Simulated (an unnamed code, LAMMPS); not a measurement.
# Amorphous Al2O3 (155 atoms): where an added charge goes, part 4 of 4

Does an extra electron or hole in amorphous Al2O3 (155 atoms) stay spread out, or do the atoms trap it?

unnamed code; Kohn-Sham DFT, PBE, PAW (set soft_1), plane waves.

The cell: 62 Al and 93 O. The quench rate of 20 K/ps is orders of magnitude faster than experiment. The network of bonds at the start is that of the classical potential that made the cell. Only the Γ point is sampled, in a cell whose shortest periodic width is 12 Å.

So far. Step 10 (An extra hole, atoms relaxed): The relaxation converged after 6 steps, 0.182 eV below its start, with a largest force component of 0.044 eV/Å. Step 10 (An extra hole, atoms relaxed): An extra hole, atoms relaxed: the energy stands 4.37 eV below that of the reference, with a moment of 1.00 μB.

**11. An extra hole, levels at the relaxed geometry**

A single point at the new geometry gives levels and spin density.

Input and log are left out; they have the form of those shown for this kind of step.

Run time: 3.1 min. Hardware: 4 threads of Arm Neoverse V1, shared host; peak memory 4.7 GiB.

An extra hole, levels at the relaxed geometry: the energy stands 4.37 eV below that of the reference, with a moment of 1.00 μB.

Local excerpt of 13 atoms (numbers count through the whole input) about O74, which holds the most spin; x, y, z are measured from there.

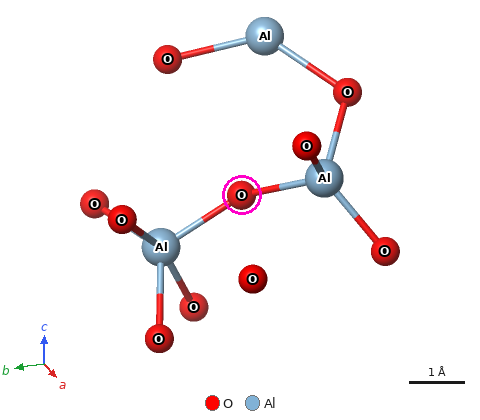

The atoms of the table, within 3.1 Å (arrows a, b, c point along x, y, z); some may hide others; the central atom is ringed.

| atom | x | y | z | distance (Å) | Löwdin charge (e) | moment (μB) |
| --- | --- | --- | --- | --- | --- | --- |
| O74 | 0.00 | 0.00 | 0.00 | 0.00 | -0.70 | 0.29 |
| Al60 | -0.28 | -1.73 | -0.06 | 1.75 | 1.36 | 0.00 |
| Al49 | -0.02 | 1.57 | -0.80 | 1.76 | 1.34 | 0.00 |
| O63 | -0.04 | -2.09 | 1.71 | 2.70 | -0.83 | 0.00 |
| O71 | 1.84 | 1.64 | -1.20 | 2.74 | -0.82 | 0.04 |
| O146 | -1.98 | 1.57 | -1.07 | 2.75 | -0.75 | 0.15 |
| O132 | -1.02 | 1.05 | 2.46 | 2.87 | -0.81 | 0.01 |
| O76 | 0.69 | -2.55 | -1.25 | 2.92 | -0.83 | 0.04 |
| O145 | -2.08 | -2.08 | -0.23 | 2.95 | -0.82 | 0.02 |
| O70 | 0.14 | 2.93 | 0.37 | 2.96 | -0.84 | 0.00 |
| O86 | -1.49 | -0.80 | -2.44 | 2.97 | -0.82 | 0.01 |
| Al11 | -0.49 | -0.64 | 2.88 | 2.99 | 1.34 | 0.00 |
| O139 | -0.11 | 1.57 | -2.67 | 3.10 | -0.84 | 0.00 |

The distance from O74 to O146 changes most, from 2.88 Å in the neutral cell to 2.75 Å.

The levels nearest the highest filled one (over half full), pooled over k-points and spins:

| level less the highest filled one (eV) | occupation |
| --- | --- |
| -0.144 | 1 |
| -0.0732 | 1 |
| -0.0615 | 0.999 |
| 0 | 0.803 |
| 0.028 | 0.198 |
| 3.53 | 0 |
| 3.54 | 0 |
| 4.90 | 0 |

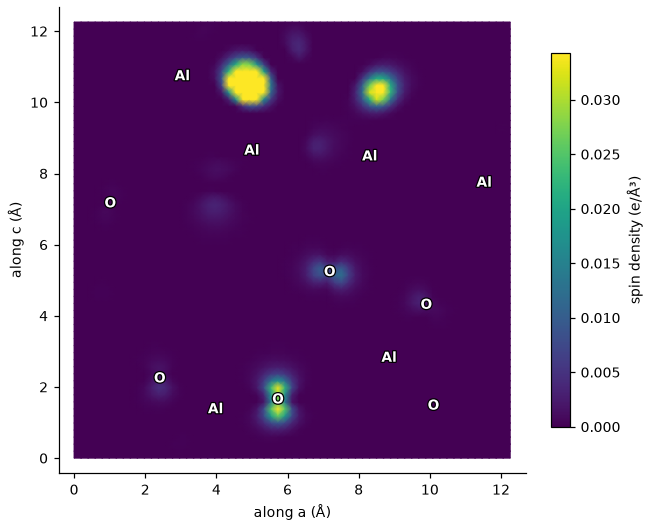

Spin density in the ac plane at fractional y = 0.200, with atoms of Al and O within 0.2 Å of it. The map starts off the cell's origin, so that atoms lie inside it.

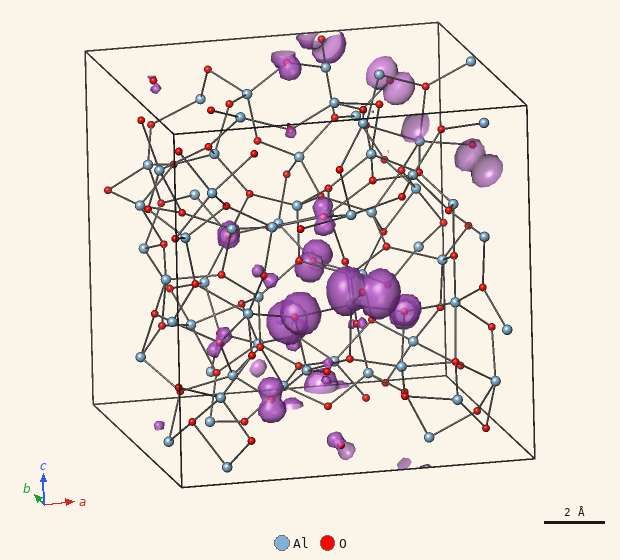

Surface of spin density = 0.012 e/Å³, which holds about 70 % of the integral of its size. Bonds to atoms that aren't drawn are left out.

**12. Neutral at the geometry of the hole**

The neutral cell at the new geometry gives the energy of that geometry without the charge.

Input and log are left out; they have the form of those shown for this kind of step.

Run time: 59 s. Hardware: 4 threads of Arm Neoverse V1, shared host; peak memory 2.7 GiB; 3.8 min of CPU time.

Neutral at the geometry of the hole: the energy stands 0.343 eV above that of the reference.

**13. Energies and spread of the extra charge**

Energies are differences within one cell and functional; the shift is the gain plus the neutral cell's energy at the new geometry, that is how much cheaper the vertical process becomes there. The spread is the participation number of the site moments (1/Σw², over the spin inside atomic spheres), with the atom that holds the largest share and the spin that the spheres hold in all.

| carrier | charged less neutral, atoms held (eV) | gain on relaxing (eV) | neutral cell at that geometry, less the reference (eV) | shift of the vertical energy (eV) | spread, atoms held | spread, relaxed |
| --- | --- | --- | --- | --- | --- | --- |
| electron | 7.716 | 0.011 | 0.011 | 0.022 | - | - |
| hole | -4.188 | 0.182 | 0.343 | 0.526 | 16; O74 18 % of 0.81 μB | 6; O74 35 % of 0.82 μB |

**14. Findings**

The extra electron gains 0.011 eV as the atoms relax: so small a gain shows no trapping at this level. The cell with the electron keeps a moment of only 0.18 μB where one unpaired electron should give 1 μB: the carrier is shared between both spins, which can hide trapping. The extra hole gains 0.18 eV as the atoms relax, and its spin goes from about 16 to 6 atoms: a partial localisation as the atoms move, with the largest share on O74. The O74–O146 distance goes from 2.88 to 2.75 Å. The hole is shared among 2 partly filled levels, as near-degenerate levels under the smearing give, and as self-interaction favours. Adding the two vertical energies gives 3.53 eV, against a gap of 3.13 eV in the neutral cell. The zero of the potential cancels in this sum; the excess isn't taken apart here: charging of a small cell, filling of bands on a coarse mesh and the attraction to the background can all enter.

Caveats: Single energies of charged cells hang on the program's zero of potential. In the spin-polarised runs the search for a state of lower energy was switched off. No distortion was seeded, so a trapped state behind a barrier can't be found. Local and semilocal functionals favour spread-out charges, so trapping can be missed. Charged cells carry a uniform background, with no correction for images.

The DFT runs together took 36 min of wall time.

[Hosts, paths, dates, database ids (printed as entryN), source tags and the programs' standing remarks are cut or masked in the printed files.]
